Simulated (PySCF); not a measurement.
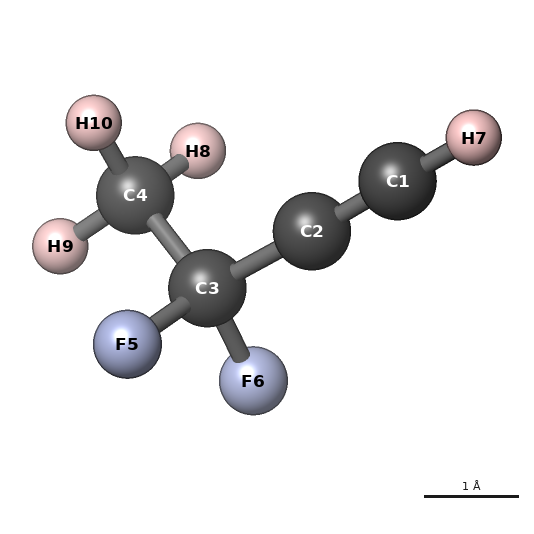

Orthographic view with a scale bar. Computed geometry: PBE0-D3(BJ)/def2-SVP optimisation. No frequency run is at hand to confirm it as a minimum.

Write Cartesian coordinates in Å in the frame of the picture: x to the right, y up, z towards the viewer, origin at the mean of the atomic positions.

```xyz
10
C4H4F2
C    1.83   0.50   1.33
C    0.92  -0.04   0.74
C   -0.20  -0.64  -0.01
C   -0.96   0.35  -0.85
F   -1.05  -1.24   0.87
F    0.29  -1.63  -0.80
H    2.64   0.96   1.86
H   -0.30   0.82  -1.58
H   -1.76  -0.20  -1.37
H   -1.41   1.12  -0.20
```

Time and hardware: the PBE0-D3(BJ)/def2-SVP geometry optimisation behind this (10 atoms in its input) needed 39 s (wall time) on one thread (processor not recorded).
